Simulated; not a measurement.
# H6PbCNCl3 (CH3NH3PbCl3): band gap by G0W0 on PBEsol

Wanted: the gap of H6PbCNCl3 (CH3NH3PbCl3) with a many-body correction, and the time that it takes.

Method: PBEsol, then G0W0 on it, plane waves, PAW.

The structure was built from a prototype and need not be the compound's stable phase.

## 1. Set-up

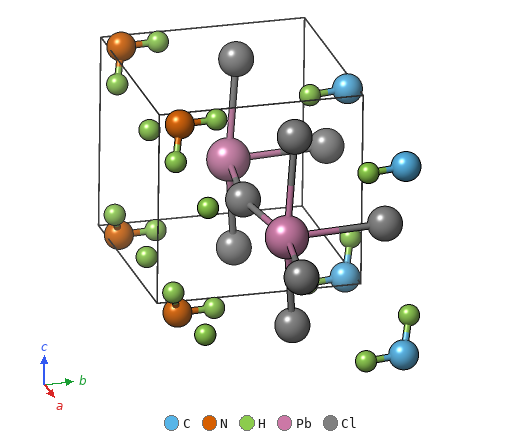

Start, viewed slightly off an axis; carbon blue, nitrogen orange, hydrogen green, lead pink, chlorine grey. 2×1×1 cells are drawn. Bonds to atoms that aren't drawn are left out. Some periodic images of atoms are drawn too.

Structure file:

```cif
data_structure
_symmetry_space_group_name_H-M 'P 1'
_symmetry_Int_Tables_number 1
_cell_length_a 5.5821
_cell_length_b 5.7107
_cell_length_c 5.5238
_cell_angle_alpha 90.226
_cell_angle_beta 89.809
_cell_angle_gamma 89.296
_cell_volume 176.07
loop_
_atom_site_label
_atom_site_type_symbol
_atom_site_fract_x
_atom_site_fract_y
_atom_site_fract_z
_atom_site_occupancy
C1 C 0.89975 0.95176 0.99907 1
N2 N 0.13809 0.06035 0.00102 1
H3 H 0.92346 0.76079 0.99465 1
H4 H 0.23720 0.01387 0.84682 1
H5 H 0.80245 0.00981 0.83720 1
H6 H 0.13043 0.24220 0.00440 1
H7 H 0.80197 0.00414 0.16377 1
H8 H 0.23638 0.01003 0.15329 1
Pb9 Pb 0.48373 0.49288 0.49977 1
Cl10 Cl 0.41798 0.54405 0.99965 1
Cl11 Cl 0.43766 0.98739 0.50089 1
Cl12 Cl 0.98038 0.42189 0.49915 1
```

The structure was relaxed with PBEsol-D3(BJ). The runs that relaxed it are not among those shown. Spin-orbit coupling is left out unless a step names it. The default PAW set here is soft_2. Its files were made with PBE.

## 2. Bands along the symmetry lines

Levels along a band path and on the mesh show where this functional puts the band edges.

This step: DFT, PBEsol, plane waves, PAW.

Input file input.yaml:

```yaml
crystal:
  lattice:
    - [5.582027928, 0.0346817543, 0.0092765605]
    - [0.0346817543, 5.7106052944, -0.0110804417]
    - [0.0092765605, -0.0110804417, 5.5237935284]
  atoms:
    - { symbol: C, position: [0.8997534352, 0.9517575239, 0.999074878] }
    - { symbol: "N", position: [0.1380891441, 0.0603510891, 0.0010184688] }
    - { symbol: H, position: [0.9234559181, 0.7607875493, 0.9946526685] }
    - { symbol: H, position: [0.2371956657, 1.0138683877, 0.8468235856] }
    - { symbol: H, position: [0.8024549966, 0.0098064577, 0.8372042006] }
    - { symbol: H, position: [0.1304264579, 0.2421955577, 0.0044040272] }
    - { symbol: H, position: [0.801970655, 0.0041400868, 0.1637722649] }
    - { symbol: H, position: [0.2363759357, 1.0100344805, 0.1532891702] }
    - { symbol: Pb, position: [0.48373027, 0.4928763417, 0.4997650585] }
    - { symbol: Cl, position: [0.4179772021, 0.5440530184, -0.0003547467] }
    - { symbol: Cl, position: [0.437663249, -0.0126054413, 0.5008884755] }
    - { symbol: Cl, position: [-0.0196179633, 0.4218929459, 0.4991461978] }
kpoints:
  mp_grid: { grid: [4, 4, 4] }
  band_path:
    path:
      - [[0.0, 0.0, 0.0], [0.5, 0.0, 0.0], [0.5, 0.5, 0.0], [0.0, 0.0, 0.0], [0.5, 0.5, 0.5], [0.5, 0.0, 0.0]]
      - [[0.5, 0.5, 0.0], [0.5, 0.5, 0.5]]
    npoints: 10
hamiltonian:
  xc: pbesol
scf:
  occupations: { method: fermi_dirac, width: 0.02 }
  n_extra_bands: 8
output:
  eigenvalues: true
  write_density: true
  write_potential: true
  elf: true
  volumetric_format: npy
```

Started as:

```bash
dft run input.yaml --threads 3 --pin off --max-ram 92160MiB --backend cuda --events-out ev --progress --plain --runs-dir out --devices 1 --max-vram 13GiB  # rebuilt from the run's record
```

Numbers of over 12 decimals in the logs are rounded to 6 here.

The log of the run:

```text
scf.n_extra_bands = 8 over 25 filled bands (N_el = 50.0): the run solves 33 bands
GPUs: using 1 of 1 available (devices: 1).
Engine: dft, x86_64-unknown-linux-gnu
Pseudopotentials: kind: paw
Pseudopotential: C, paw, valence charge 4, recommended cutoff 420 eV (normal), C.paw
Pseudopotential: N, paw, valence charge 5, recommended cutoff 420 eV (normal), N.paw
Pseudopotential: H, paw, valence charge 1, recommended cutoff 420 eV (normal), H.paw
Pseudopotential: Pb, paw, valence charge 14, recommended cutoff 420 eV (normal), Pb.paw
Pseudopotential: Cl, paw, valence charge 7, recommended cutoff 420 eV (normal), Cl.paw
Functional definition: PBEsol
  exchange = pbesol_x
  correlation = pbesol_c
device memory: the entry about to start is reckoned to put 3.2 GiB on a device that reports 51.2 GiB free (of which the cap on the GPU budget leaves the run 13.0 GiB)
GPU FFT provider: cuFFT
GPU libraries: cuBLAS 13.8.2, cuFFT 12.4.0, cuSOLVER 12.3.4
Crystal: 12 atoms, lattice volume = 176.073 Å³
Basis set: ecut = 420 eV, 3445 PW (Γ)
Bands: 33, of which v1, the nominal top of the filled ones, is band 25 counted from 1 (24 counted from 0)
Symmetry: 1 space group operations
Space group: P1 (ITA 1), of the structure as read, at distance tolerance 5.6e-5 Å
k-points: 36 of 64 (time reversal used)
Non-local potential: C, projectors of the file, l = 0: 2, l = 1: 2, l = 2: 1
Non-local potential: N, projectors of the file, l = 0: 2, l = 1: 2, l = 2: 1
Non-local potential: H, projectors of the file, l = 0: 2, l = 1: 1
Non-local potential: Pb, projectors of the file, l = 0: 2, l = 1: 2, l = 2: 2, l = 3: 2
Non-local potential: Cl, projectors of the file, l = 0: 2, l = 1: 2, l = 2: 2
PAW form: soft (Blöchl's): semilocal exchange-correlation on the pseudo side does not see the compensation charge
PAW frozen core: C, regenerated for the run's functional, and the local potential with it (the file was generated under x = pbe(κ = 0.804, μ = 0.219515), c = pbe(β = 0.066725))
PAW frozen core: N, regenerated for the run's functional, and the local potential with it (the file was generated under x = pbe(κ = 0.804, μ = 0.219515), c = pbe(β = 0.066725))
PAW frozen core: Pb, regenerated for the run's functional, and the local potential with it (the file was generated under x = pbe(κ = 0.804, μ = 0.219515), c = pbe(β = 0.066725))
PAW frozen core: Cl, regenerated for the run's functional, and the local potential with it (the file was generated under x = pbe(κ = 0.804, μ = 0.219515), c = pbe(β = 0.066725))
PAW one-centre angular grid: C, 110 points (default); XC on 64 Gauss nodes
PAW one-centre angular grid: N, 110 points (default); XC on 64 Gauss nodes
PAW one-centre angular grid: H, 110 points (default); XC on 64 Gauss nodes
PAW one-centre angular grid: Pb, 590 points (default); XC on 64 Gauss nodes
PAW one-centre angular grid: Cl, 110 points (default); XC on 64 Gauss nodes
Initial density: superposition of atomic densities (neutral atoms: chi_scale 0, normalization atom), corrected by the library's trained network
Initial wavefunctions: pseudopotential atomic-orbital guess
GPU buffer pool allocated for 64000 grid points (all kernels)
GPU transforms: local potential and band sums: pruned to the plane-wave sphere, on 40×40×40
Functional: x = pbesol(κ = 0.804, μ = 0.123457), c = pbesol(β = 0.046)
SCF iter   1: F=—  HF=-15663.794051 eV  |F-HF|=—  |Δ(HF+E_count)|=         —  Δρ=4.29e-3  dr2=3.21e-2  ethr=1.77e-3  ⟨swp⟩=8.3  Hψ=6261  notcnv=0  defer=2
preconditioner: auto → Resta (q_TF=auto, 2.212 Å⁻¹)  ε∞=2.9  [insulator: Δε(μ)=2.402 eV  Ē_g=14.384 eV  σ=0.020 eV  W_gap=1.00  n_scr=28 (ndim 8)  ℏωp=19.8 eV  f_vac=0.090  D(μ)=0.00/eV (n_scr^D=0)  ε∞_Penn≈2.9]
SCF iter   2: F=—  HF=-15663.787636 eV  |F-HF|=—  |Δ(HF+E_count)|=   6.42e-3  Δρ=1.85e-3  dr2=4.86e-3  ethr=6.41e-5  ⟨swp⟩=2.2  Hψ=2514  notcnv=0  defer=92
SCF iter   3: F=—  HF=-15663.787420 eV  |F-HF|=—  |Δ(HF+E_count)|=   2.16e-4  Δρ=5.32e-4  dr2=5.43e-4  ethr=9.72e-6  ⟨swp⟩=2.0  Hψ=1800  notcnv=0  defer=92
SCF iter   4: F=—  HF=-15663.787549 eV  |F-HF|=—  |Δ(HF+E_count)|=   1.29e-4  Δρ=1.73e-4  dr2=5.39e-5  ethr=1.09e-6  ⟨swp⟩=2.0  Hψ=1954  notcnv=0  defer=92
SCF iter   5: F=—  HF=-15663.787533 eV  |F-HF|=—  |Δ(HF+E_count)|=   1.59e-5  Δρ=5.84e-5  dr2=5.83e-6  ethr=1.08e-7  ⟨swp⟩=2.0  Hψ=1975  notcnv=0  defer=92
SCF iter   6: F=—  HF=-15663.787545 eV  |F-HF|=—  |Δ(HF+E_count)|=   1.17e-5  Δρ=1.12e-5  dr2=3.68e-7  ethr=1.17e-8  ⟨swp⟩=2.0  Hψ=1680  notcnv=0  defer=92
SCF iter   7: F=-15663.787546 eV  HF=-15663.787545 eV  |F-HF|=4.78e-8  |Δ(HF+E_count)|=   8.70e-7  Δρ=3.17e-6  dr2=3.23e-8  ethr=2.00e-10  ⟨swp⟩=9.8  Hψ=4697  notcnv=0
SCF 1 converged in 7 iterations: F = -15663.787546 eV  dr2 = 3.23e-8
  greatest PAW one-centre occupation: 0.982 electrons in one spin orbital (limit 2), on the Pb atom at site 8 (counted from 0), in its partial waves of l = 2
device memory: the entry about to start is reckoned to put 2.1 GiB on a device that reports 33.4 GiB free (of which the cap on the GPU budget leaves the run 13.0 GiB)
NSCF: frozen V_eff on 62 k-points
SCF converged after 7 iterations
Free energy (F): -15663.787546 eV
Harris-Foulkes:  -15663.787545 eV  (|F-HF|=4.78e-8)
Internal energy: -15663.787546 eV  (E = F + TS)
E sigma→0 (E₀):  -15663.787546 eV
Fermi energy:    3.896653 eV
--- Per-component energies (eV) ---
  E_band       = -303.125543
  E_kinetic    = 1073.824048
  E_local      = -2970.367785  (includes V_loc(G=0)·N_el)
  E_nonlocal   = 522.167715
  E_hartree    = 1061.482205
  E_xc         = -696.137445
  E_vxc        = -699.288047  (∫ρ·V_xc dr)
  E_paw        = -12399.599476  (= ΣΔE_a)
  E_vpaw       = -352.419209  (= ΣTr[D̂ρ^β])
  E_aug_tail   = -0.007139  (compensation charges beyond the density's cutoff)
  E_ewald      = -2255.496282
  E_core_change = 0.346612  (= ΣΔE_core)
  E_smearing   = -0.000000  (= −TS)
  E_closure    = -0.000000  (closes the sum)
  Σ components = -15663.787546   (vs F -15663.787546, Δ=0.00e0)
--- Band table (eV; the first three rows and the last of 36) ---
  k-point 0: bands = [... 21 lower, 0.5051, 0.5942, 0.8405, 0.9284, 6.8967, 7.8440, 8.1513, 8.3885, ... 4 higher]
  k-point 1: bands = [... 21 lower, 0.4666, 0.6093, 0.8639, 0.9862, 7.1088, 7.5112, 7.7696, 8.4704, ... 4 higher]
  k-point 2: bands = [... 21 lower, 0.5914, 0.7566, 0.8690, 1.4305, 6.1358, 7.6362, 8.2937, 8.3751, ... 4 higher]
  k-point 35: bands = [... 21 lower, 0.6285, 1.0367, 1.0616, 2.6779, 5.1195, 5.1541, 5.4233, 8.4100, ... 4 higher]
```

Wall time 4.8 s (1 × NVIDIA H100 80GB HBM3 (shared by 6 runs) with 3 threads of AMD EPYC 7R13 (Zen 3), shared host); peak memory 1 GiB.

Numbers from this step:

* filled bands: 25
* gap: 2.425 eV
* valence top at: R
* conduction bottom at: k = (0.500, 0.500, 0.400)
* least direct gap: 2.442 eV

Over mesh and path the gap is 2.425 eV, from k = (0.500, 0.500, 0.500) to k = (0.500, 0.500, 0.400). The least direct gap found is 2.442 eV, at k = (0.500, 0.500, 0.500). On the 4×4×4 mesh alone the same run gives 2.442 eV, so that mesh misses an edge of PBEsol: 2.442 − 2.425 = +0.017 eV.

The electronic bands at the labelled points (eV, zero at the top of the highest nominally filled band):

```
    point  band 22  band 23  band 24  band 25  band 26  band 27  band 28  band 29
        Γ    -2.17    -2.08    -1.84    -1.75     4.22     5.17     5.47     5.71
        X    -2.12    -1.97    -1.85    -1.02     3.38     4.73     5.18     5.30
        M    -2.17    -2.01    -1.59    -0.61     2.83     2.98     4.99     5.64
        Γ    -2.17    -2.08    -1.84    -1.75     4.22     5.17     5.47     5.71
        R    -2.05    -1.64    -1.62     0.00     2.44     2.48     2.75     5.73
        X    -2.12    -1.97    -1.85    -1.02     3.38     4.73     5.18     5.30
jump to M    -2.17    -2.01    -1.59    -0.61     2.83     2.98     4.99     5.64
        R    -2.05    -1.64    -1.62     0.00     2.44     2.48     2.75     5.73
```

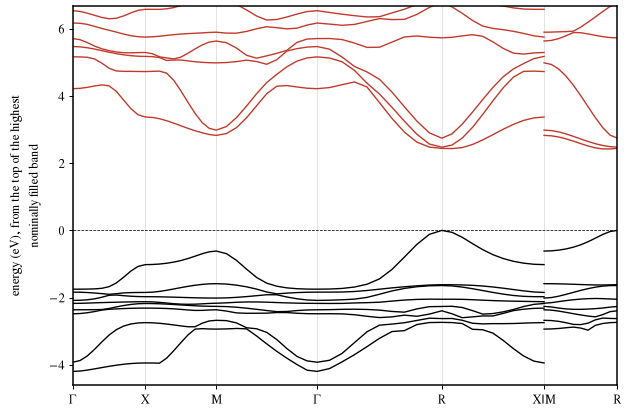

Electronic bands along the path; lines of filled and empty bands in two colours.

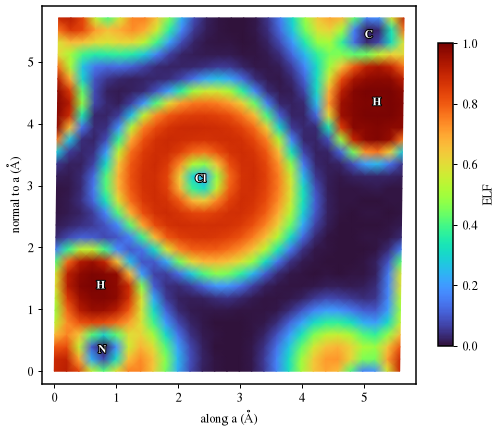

ELF in the ab plane at fractional z = 0.001, with atoms of C and N and H and Cl within 0.2 Å of it. It is the smooth field of the valence electrons, not physical close to the nuclei.

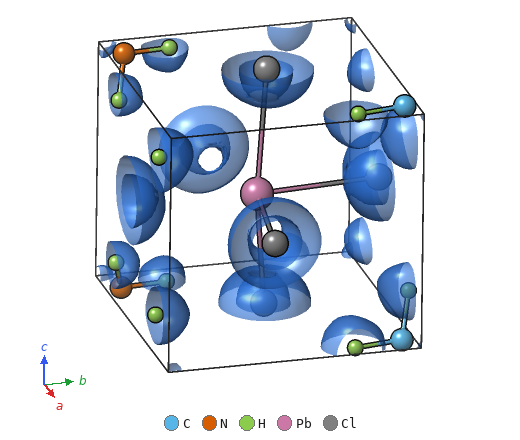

Surface of ELF = 0.85. Bonds to atoms that aren't drawn are left out.

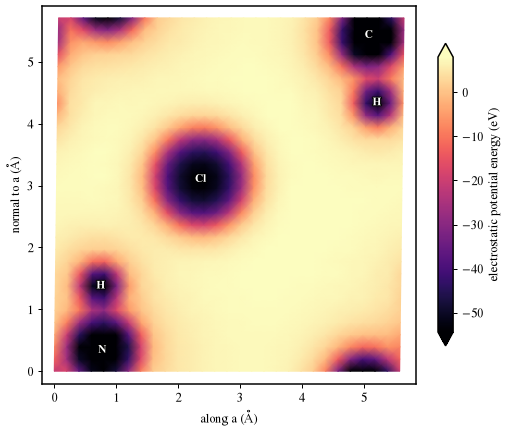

Electrostatic potential energy in the ab plane at fractional z = 0.001, with atoms of C and N and H and Cl within 0.2 Å of it. With pseudopotentials it is smooth inside the atoms' cores, unlike the true potential.

(Continued in part 2 of 3.)

[Paths, hosts, dates, memory and timing lines, banners, echoed tables and standing remarks are left out of the program output.]

[Logs are printed without paths, hosts, clocks, repeated set-up lines and the standing remarks that a program may print on its own settings, such as how far it seeks lower states.]

[Runs of the session that timed out or met a known fault of the program may be left out.]

[Cells called generated may have been cut or substituted from an entry of the Crystallography Open Database or the Materials Project.]

[Hosts, paths, dates, database ids (printed as entryN), source tags and the programs' standing remarks are cut or masked in the printed files.]

[Where an RPA ε∞ is given, it is that of the G0W0 mesh and is not shown converged in it. Names of k-points follow the symmetry that the program found, which can be lower than the space group named. Band edges on a path are those of the sampled points; other points can move an edge, and change direct to indirect where valleys lie close.]

[Hybrid gaps are those of their k-mesh and are not shown converged in it.]
